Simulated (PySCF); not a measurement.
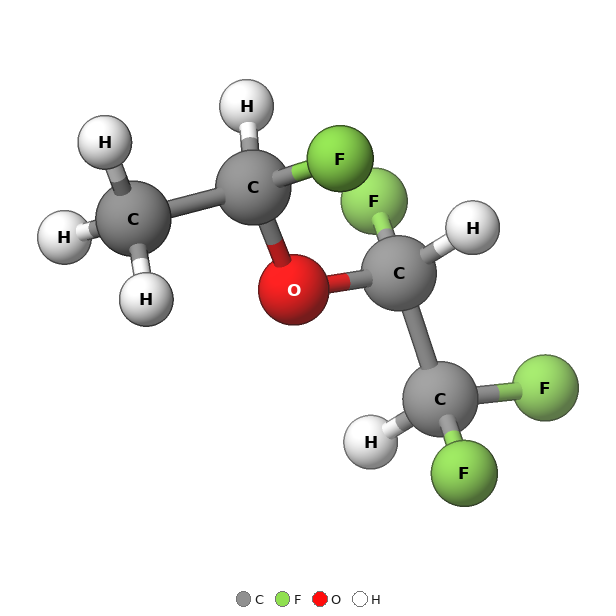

Geometry: an end point of a reaction path computed with GFN2-xTB. Level of theory: PBE0/pcSseg-1, gas phase (PySCF 2.14.0).

What does the calculation give?

The species is C₄H₆F₄O (`C[C@@H](F)O[C@H](F)C(F)F`).
- dipole moment: 2.50 D
- HOMO energy (Kohn–Sham orbital): −9.52 eV
- LUMO energy (Kohn–Sham orbital): 1.52 eV
- HOMO–LUMO gap: 11.04 eV

Cost: the PBE0/pcSseg-1 NMR shielding run behind this (15 atoms in its input) took 24 s of wall time on one thread (processor not recorded).
